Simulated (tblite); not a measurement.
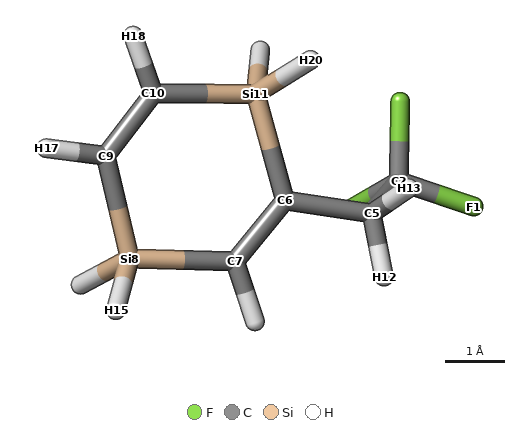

**Figure 1.** The starting structure (stick view, seen at a tilt; atoms are numbered from 1 in the order of the input). Bond lengths as drawn: C–C 1.34 to 1.54 Å, C–F 1.34 to 1.37 Å, C–H 1.08 to 1.10 Å, C–Si 1.85 to 1.91 Å and H–Si 1.47 to 1.49 Å.

## Geometry relaxation, with input and output: C6H9F3Si2 (part 1 of 4)

System: C6H9F3Si2, SMILES FC(F)(F)CC1=C[SiH2]C=C[SiH2]1.
Method: GFN2-xTB geometry optimisation, gas phase (tblite 0.8.0).

It belongs to a series of runs on one base structure; here: H on C replaced by CH2CF3.

## The input
```
{"job": {"kind": "relax", "xc": "GFN2-xTB", "basis": "xTB"}, "charge": 0, "multiplicity": 1}
F      4.115400    -0.630500     0.054200
C      2.859700    -0.372400    -0.432600
F      2.544000    -1.399800    -1.240800
F      2.943100     0.758000    -1.170000
C      1.874800    -0.233900     0.742400
C      0.388900    -0.142000     0.372700
C     -0.479200    -1.110100     0.727000
Si    -2.311800    -1.160600     0.433000
C     -2.799500     0.459900    -0.314300
C     -1.974400     1.453900    -0.675300
Si    -0.122900     1.449700    -0.541800
H      2.023800    -1.096600     1.401100
H      2.151400     0.645900     1.343200
H     -0.137000    -1.996900     1.260900
H     -3.028300    -1.355000     1.717200
H     -2.642400    -2.266500    -0.494300
H     -3.874400     0.578800    -0.443600
H     -2.368600     2.364200    -1.107100
H      0.480000     1.445100    -1.885600
H      0.352100     2.619300     0.250600
```

The first line tells a small driver script what to run in tblite; the rest is the geometry in Å.

Launched with:
```bash
OMP_NUM_THREADS=1 python <driver script> task.json out
```

## Log
```
step      E/eV     max force
  0    -953.19672    1.129
  1    -953.25708    0.639
  2    -953.29343    0.425
  3    -953.30769    0.341
  4    -953.31974    0.260
  5    -953.32975    0.255
  6    -953.33752    0.176
  7    -953.34117    0.140
  8    -953.34309    0.115
  9    -953.34469    0.100
 10    -953.34605    0.097
 11    -953.34708    0.079
 12    -953.34797    0.086
 13    -953.34892    0.083
 14    -953.35000    0.097
 15    -953.35111    0.100
 16    -953.35204    0.094
 17    -953.35275    0.074
 18    -953.35329    0.072
 19    -953.35370    0.048
 20    -953.35403    0.044
 21    -953.35434    0.051
 22    -953.35469    0.076
 23    -953.35509    0.079
 24    -953.35551    0.061
 25    -953.35592    0.067
 26    -953.35638    0.059
 27    -953.35696    0.088
 28    -953.35758    0.086
 29    -953.35813    0.047
 30    -953.35858    0.046
 31    -953.35898    0.051
 32    -953.35937    0.046
 33    -953.35970    0.036
 34    -953.35995    0.032
 35    -953.36018    0.034
 36    -953.36045    0.039
 37    -953.36075    0.041
 38    -953.36103    0.044
 39    -953.36128    0.040
 40    -953.36151    0.040
 41    -953.36177    0.037
 42    -953.36209    0.048
 43    -953.36247    0.065
 44    -953.36287    0.061
 45    -953.36326    0.045
 46    -953.36364    0.045
 47    -953.36397    0.048
 48    -953.36425    0.050
 49    -953.36447    0.036
 50    -953.36467    0.034
 51    -953.36488    0.035
 52    -953.36509    0.039
 53    -953.36526    0.029
 54    -953.36537    0.027
 55    -953.36547    0.023
 56    -953.36559    0.039
 57    -953.36573    0.042
 58    -953.36587    0.033
 59    -953.36599    0.020
 60    -953.36609    0.022
 61    -953.36619    0.031
 62    -953.36628    0.024
 63    -953.36637    0.026
 64    -953.36645    0.024
 65    -953.36654    0.023
 66    -953.36661    0.022
 67    -953.36667    0.017
 68    -953.36671    0.016
 69    -953.36676    0.018
 70    -953.36684    0.022
 71    -953.36693    0.023
 72    -953.36704    0.022
 73    -953.36713    0.018
 74    -953.36721    0.023
 75    -953.36730    0.022
 76    -953.36742    0.030
 77    -953.36759    0.032
 78    -953.36777    0.028
 79    -953.36791    0.030
 80    -953.36807    0.041
 81    -953.36830    0.052
 82    -953.36862    0.048
 83    -953.36895    0.042
 84    -953.36919    0.046
 85    -953.36937    0.041
 86    -953.36954    0.032
 87    -953.36973    0.040
 88    -953.36991    0.034
 89    -953.37007    0.031
 90    -953.37023    0.031
 91    -953.37043    0.037
 92    -953.37068    0.044
 93    -953.37092    0.040
 94    -953.37110    0.029
 95    -953.37121    0.027
 96    -953.37133    0.026
 97    -953.37151    0.026
 98    -953.37165    0.021
 99    -953.37172    0.016
100    -953.37176    0.017
101    -953.37180    0.014
102    -953.37183    0.012
103    -953.37186    0.013
104    -953.37188    0.012
105    -953.37189    0.008
```

## Trajectory as extended XYZ (Å, eV, eV/Å), 41 of the 106 frames kept, from step=0 to step=105
```
20
Properties=species:S:1:pos:R:3:forces:R:3 step=0 energy=-953.19672
F     4.1154   -0.6305    0.0542   -0.7000   0.2290  -0.5020
C     2.8597   -0.3724   -0.4326   -0.2370   0.1030   0.8300
F     2.5440   -1.3998   -1.2408    0.1870   0.5060   0.0940
F     2.9431    0.7580   -1.1700    0.1190  -0.6910   0.1770
C     1.8748   -0.2339    0.7424   -0.3680  -0.1270   0.2090
C     0.3889   -0.1420    0.3727    0.0700  -0.3830   0.0710
C    -0.4792   -1.1101    0.7270    1.0640   0.3780  -0.0190
Si   -2.3118   -1.1606    0.4330   -0.2910  -0.4410   0.0680
C    -2.7995    0.4599   -0.3143   -0.1230   0.9440  -0.3640
C    -1.9744    1.4539   -0.6753   -0.6300  -0.4110   0.1250
Si   -0.1229    1.4497   -0.5418    0.6300  -0.2080   0.1830
H     2.0238   -1.0966    1.4011    0.1050  -0.1320  -0.1920
H     2.1514    0.6459    1.3432    0.0420  -0.0520  -0.4170
H    -0.1370   -1.9969    1.2609    0.3270   0.1700  -0.0430
H    -3.0283   -1.3550    1.7172    0.1100   0.0000  -0.1580
H    -2.6424   -2.2665   -0.4943    0.0300   0.0980   0.1290
H    -3.8744    0.5788   -0.4436    0.0900   0.1750  -0.1000
H    -2.3686    2.3642   -1.1071   -0.2630   0.0320  -0.0190
H     0.4800    1.4451   -1.8856   -0.0720   0.0560   0.0900
H     0.3521    2.6193    0.2506   -0.0890  -0.2480  -0.1640
20
Properties=species:S:1:pos:R:3:forces:R:3 step=3 energy=-953.30769
F     4.0878   -0.6200    0.0365    0.0640   0.0050   0.1780
C     2.8407   -0.3696   -0.3983   -0.1040  -0.0410  -0.1070
F     2.5494   -1.3760   -1.2356   -0.1740  -0.0260   0.0080
F     2.9467    0.7288   -1.1611   -0.1140   0.0990   0.0460
C     1.8620   -0.2404    0.7550    0.0790  -0.0660   0.1090
C     0.4044   -0.1474    0.3706   -0.0670  -0.1040   0.0160
C    -0.4542   -1.1062    0.7278   -0.0520  -0.0230  -0.0510
Si   -2.3141   -1.1671    0.4320    0.1760   0.1810  -0.0670
C    -2.8112    0.4769   -0.3196   -0.0160  -0.0380   0.0350
C    -1.9816    1.4540   -0.6758    0.0700   0.0500  -0.0070
Si   -0.1043    1.4359   -0.5346   -0.1540  -0.0850  -0.0620
H     2.0296   -1.1078    1.3936    0.0470  -0.1860   0.0510
H     2.1536    0.6457    1.3221    0.0380   0.1050  -0.0580
H    -0.1127   -1.9888    1.2607    0.3330   0.0620   0.0360
H    -3.0229   -1.3559    1.7108    0.0590  -0.0230  -0.0330
H    -2.6414   -2.2642   -0.4890    0.0070  -0.0270   0.0200
H    -3.8793    0.5925   -0.4517   -0.1030   0.1890  -0.1050
H    -2.3829    2.3655   -1.1078   -0.0910  -0.0090   0.0090
H     0.4768    1.4483   -1.8814   -0.0060   0.0290   0.0080
H     0.3485    2.6064    0.2429    0.0080  -0.0930  -0.0250
20
Properties=species:S:1:pos:R:3:forces:R:3 step=5 energy=-953.32975
F     4.0811   -0.6158    0.0427   -0.0100  -0.0440   0.1280
C     2.8271   -0.3715   -0.3924    0.1980  -0.0160  -0.0970
F     2.5380   -1.3695   -1.2332   -0.1850  -0.1610  -0.0290
F     2.9389    0.7254   -1.1541   -0.1640   0.1910   0.0400
C     1.8622   -0.2475    0.7670    0.0190  -0.0150  -0.0480
C     0.4092   -0.1529    0.3698   -0.1310  -0.0870   0.0720
C    -0.4508   -1.1108    0.7262    0.2130  -0.0270   0.0020
Si   -2.3026   -1.1570    0.4266   -0.0830  -0.0570  -0.0150
C    -2.8155    0.4819   -0.3196   -0.1630   0.0780  -0.0560
C    -1.9812    1.4565   -0.6762   -0.1280   0.0520  -0.0300
Si   -0.1082    1.4242   -0.5362   -0.0590   0.0290  -0.0630
H     2.0355   -1.1253    1.3948    0.0190  -0.0070   0.0670
H     2.1571    0.6529    1.3100    0.0200   0.0020   0.0660
H    -0.0788   -1.9807    1.2631    0.1340   0.0400   0.0160
H    -3.0160   -1.3578    1.7055    0.0930   0.0070  -0.0660
H    -2.6402   -2.2649   -0.4853    0.0380   0.0430   0.0380
H    -3.8889    0.6120   -0.4627    0.1520   0.0790  -0.0200
H    -2.3950    2.3655   -1.1074    0.0250  -0.0390   0.0290
H     0.4752    1.4517   -1.8795    0.0010   0.0040  -0.0360
H     0.3477    2.5943    0.2381    0.0130  -0.0720   0.0030
20
Properties=species:S:1:pos:R:3:forces:R:3 step=8 energy=-953.34309
F     4.0760   -0.6174    0.0532   -0.0200  -0.0440  -0.0770
C     2.8275   -0.3742   -0.3940   -0.0670  -0.0010   0.0310
F     2.5190   -1.3745   -1.2321    0.0120   0.0280   0.0320
F     2.9216    0.7349   -1.1451   -0.0460  -0.0230   0.0470
C     1.8643   -0.2520    0.7703   -0.0120   0.0290  -0.0190
C     0.4094   -0.1559    0.3723    0.0210   0.0330  -0.0060
C    -0.4406   -1.1197    0.7260    0.0080  -0.0070  -0.0010
Si   -2.2987   -1.1533    0.4217    0.0380  -0.0120  -0.0060
C    -2.8245    0.4878   -0.3226    0.0280  -0.0360  -0.0060
C    -1.9888    1.4600   -0.6781    0.0070   0.0070  -0.0150
Si   -0.1155    1.4178   -0.5416    0.0010  -0.0030  -0.0190
H     2.0402   -1.1331    1.3997   -0.0090   0.1150   0.0020
H     2.1603    0.6541    1.3078    0.0030  -0.0800   0.0610
H    -0.0464   -1.9751    1.2672    0.0160  -0.0470   0.0250
H    -3.0040   -1.3584    1.6982    0.0430   0.0100   0.0170
H    -2.6363   -2.2627   -0.4812    0.0200  -0.0040  -0.0300
H    -3.8892    0.6313   -0.4717   -0.0410   0.0160   0.0020
H    -2.4018    2.3665   -1.1065    0.0050   0.0630  -0.0160
H     0.4738    1.4538   -1.8821   -0.0180  -0.0120  -0.0420
H     0.3484    2.5806    0.2357    0.0120  -0.0320   0.0190
20
Properties=species:S:1:pos:R:3:forces:R:3 step=10 energy=-953.34605
F     4.0734   -0.6219    0.0498    0.0040  -0.0170  -0.0690
C     2.8249   -0.3748   -0.3929   -0.0750   0.0020   0.0130
F     2.5146   -1.3752   -1.2298    0.0000   0.0330   0.0010
F     2.9130    0.7372   -1.1394    0.0010  -0.0240   0.0000
C     1.8638   -0.2503    0.7685   -0.0240   0.0200   0.0660
C     0.4097   -0.1543    0.3729   -0.0100  -0.0080  -0.0240
C    -0.4358   -1.1225    0.7263   -0.0380  -0.0070   0.0050
Si   -2.2963   -1.1548    0.4203    0.0860   0.0420  -0.0160
C    -2.8258    0.4873   -0.3247    0.0390  -0.0010  -0.0100
C    -1.9915    1.4615   -0.6800    0.0410   0.0070  -0.0150
Si   -0.1171    1.4171   -0.5449   -0.0040  -0.0180  -0.0200
H     2.0403   -1.1248    1.4017   -0.0140  -0.0090   0.0320
H     2.1613    0.6477    1.3138    0.0180   0.0300   0.0470
H    -0.0389   -1.9776    1.2699   -0.0100   0.0040  -0.0130
H    -2.9973   -1.3575    1.6976    0.0240   0.0040   0.0380
H    -2.6335   -2.2620   -0.4826    0.0120  -0.0260  -0.0450
H    -3.8901    0.6361   -0.4729   -0.0380  -0.0180   0.0130
H    -2.4018    2.3713   -1.1072    0.0020   0.0140   0.0050
H     0.4721    1.4531   -1.8865   -0.0280  -0.0120  -0.0220
H     0.3497    2.5749    0.2370    0.0130  -0.0160   0.0150
20
Properties=species:S:1:pos:R:3:forces:R:3 step=13 energy=-953.34892
F     4.0695   -0.6279    0.0386   -0.0060   0.0100  -0.0040
C     2.8160   -0.3750   -0.3894    0.0430   0.0070  -0.0050
F     2.5067   -1.3726   -1.2280   -0.0820  -0.0020  -0.0150
F     2.9032    0.7375   -1.1337   -0.0070   0.0230  -0.0240
C     1.8610   -0.2469    0.7755    0.0290  -0.0090   0.0350
C     0.4090   -0.1545    0.3720    0.0150  -0.0020   0.0280
C    -0.4320   -1.1258    0.7267    0.0120   0.0120  -0.0150
Si   -2.2874   -1.1530    0.4163   -0.0700  -0.0190  -0.0200
C    -2.8248    0.4886   -0.3289   -0.0060   0.0180  -0.0080
C    -1.9912    1.4642   -0.6841   -0.0100  -0.0050  -0.0060
Si   -0.1180    1.4141   -0.5505    0.0240   0.0010   0.0020
H     2.0385   -1.1198    1.4088   -0.0270  -0.0530   0.0440
H     2.1643    0.6466    1.3249   -0.0110   0.0550   0.0070
H    -0.0310   -1.9788    1.2711   -0.0310   0.0140  -0.0110
H    -2.9855   -1.3558    1.6998    0.0450   0.0120  -0.0230
H    -2.6280   -2.2630   -0.4885    0.0260   0.0260  -0.0020
H    -3.8926    0.6391   -0.4723    0.0560  -0.0420   0.0250
H    -2.4018    2.3770   -1.1069    0.0120  -0.0150   0.0120
H     0.4665    1.4509   -1.8940   -0.0200  -0.0140  -0.0170
H     0.3527    2.5657    0.2397    0.0090  -0.0150  -0.0040
20
Properties=species:S:1:pos:R:3:forces:R:3 step=16 energy=-953.35204
F     4.0658   -0.6338    0.0235    0.0050   0.0060   0.0150
C     2.8093   -0.3741   -0.3866   -0.0030   0.0040   0.0110
F     2.4851   -1.3678   -1.2272   -0.0760   0.0350   0.0420
F     2.8921    0.7402   -1.1312   -0.0140  -0.0040   0.0220
C     1.8625   -0.2439    0.7896    0.0270  -0.0170  -0.0360
C     0.4113   -0.1540    0.3751    0.0390   0.0270   0.0430
C    -0.4297   -1.1270    0.7240    0.0080   0.0230  -0.0300
Si   -2.2845   -1.1522    0.4084    0.0020  -0.0170  -0.0030
C    -2.8213    0.4903   -0.3337    0.0140  -0.0310   0.0230
C    -1.9893    1.4663   -0.6895    0.0120  -0.0120   0.0220
Si   -0.1156    1.4103   -0.5565    0.0190  -0.0130   0.0190
H     2.0316   -1.1210    1.4238    0.0050   0.0370  -0.0160
H     2.1657    0.6534    1.3391   -0.0300  -0.0460  -0.0530
H    -0.0301   -1.9786    1.2703   -0.0320   0.0000   0.0040
H    -2.9657   -1.3518    1.7004    0.0080   0.0020  -0.0240
H    -2.6180   -2.2613   -0.4974    0.0030   0.0090  -0.0070
H    -3.8894    0.6342   -0.4671    0.0030   0.0030  -0.0050
H    -2.3994    2.3818   -1.1049    0.0020  -0.0030  -0.0040
H     0.4563    1.4456   -1.9055   -0.0050  -0.0130  -0.0020
H     0.3580    2.5540    0.2424    0.0130   0.0090  -0.0210
20
Properties=species:S:1:pos:R:3:forces:R:3 step=18 energy=-953.35329
F     4.0649   -0.6354    0.0189    0.0010  -0.0080  -0.0070
C     2.8073   -0.3733   -0.3850   -0.0300   0.0020   0.0090
F     2.4709   -1.3639   -1.2243   -0.0320   0.0150   0.0270
F     2.8871    0.7415   -1.1292    0.0000   0.0010   0.0250
C     1.8649   -0.2439    0.7929   -0.0240   0.0040  -0.0060
C     0.4146   -0.1521    0.3793   -0.0110   0.0070  -0.0100
C    -0.4282   -1.1259    0.7210   -0.0030   0.0000   0.0020
Si   -2.2837   -1.1532    0.4051    0.0710   0.0090   0.0000
C    -2.8191    0.4894   -0.3341    0.0130  -0.0090   0.0130
C    -1.9879    1.4661   -0.6899    0.0230  -0.0070   0.0250
Si   -0.1132    1.4081   -0.5574   -0.0030  -0.0020   0.0030
H     2.0293   -1.1198    1.4289    0.0330   0.0210  -0.0160
H     2.1642    0.6537    1.3409    0.0040  -0.0140  -0.0230
H    -0.0328   -1.9782    1.2699   -0.0220   0.0040  -0.0060
H    -2.9575   -1.3501    1.6988   -0.0180  -0.0100   0.0040
H    -2.6138   -2.2599   -0.5014   -0.0100  -0.0190  -0.0230
H    -3.8871    0.6319   -0.4652   -0.0150   0.0160  -0.0130
H    -2.3981    2.3828   -1.1042    0.0080  -0.0220   0.0050
H     0.4519    1.4425   -1.9099   -0.0010  -0.0140   0.0120
H     0.3611    2.5504    0.2419    0.0170   0.0240  -0.0220
20
Properties=species:S:1:pos:R:3:forces:R:3 step=21 energy=-953.35434
F     4.0626   -0.6381    0.0142   -0.0290  -0.0190  -0.0130
C     2.8027   -0.3724   -0.3825   -0.0040   0.0030  -0.0060
F     2.4551   -1.3597   -1.2194   -0.0020  -0.0160  -0.0150
F     2.8826    0.7433   -1.1245    0.0040   0.0180   0.0040
C     1.8642   -0.2432    0.7956   -0.0030   0.0190   0.0190
C     0.4159   -0.1504    0.3813   -0.0130  -0.0120  -0.0140
C    -0.4261   -1.1252    0.7191   -0.0010  -0.0100   0.0130
Si   -2.2775   -1.1539    0.4020   -0.0400  -0.0170  -0.0050
C    -2.8170    0.4884   -0.3332   -0.0090   0.0050   0.0010
C    -1.9852    1.4652   -0.6874   -0.0060  -0.0040   0.0120
Si   -0.1114    1.4067   -0.5579    0.0020   0.0230   0.0020
H     2.0316   -1.1172    1.4316    0.0210  -0.0090   0.0050
H     2.1640    0.6538    1.3404    0.0180   0.0420   0.0220
H    -0.0358   -1.9777    1.2693    0.0140  -0.0130   0.0060
H    -2.9522   -1.3500    1.6970   -0.0080  -0.0140  -0.0150
H    -2.6111   -2.2603   -0.5067    0.0020   0.0040  -0.0010
H    -3.8858    0.6324   -0.4653    0.0190   0.0030  -0.0050
H    -2.3959    2.3810   -1.1028    0.0120  -0.0110   0.0090
H     0.4483    1.4381   -1.9122    0.0070  -0.0150   0.0050
H     0.3658    2.5500    0.2384    0.0180   0.0250  -0.0230
```

Time and hardware: the GFN2-xTB geometry optimisation behind this (20 atoms in its input) needed 1 s of wall time on one thread of Arm Neoverse V2, with a peak memory of 0.18 GiB. The host was shared, so the time is rough.
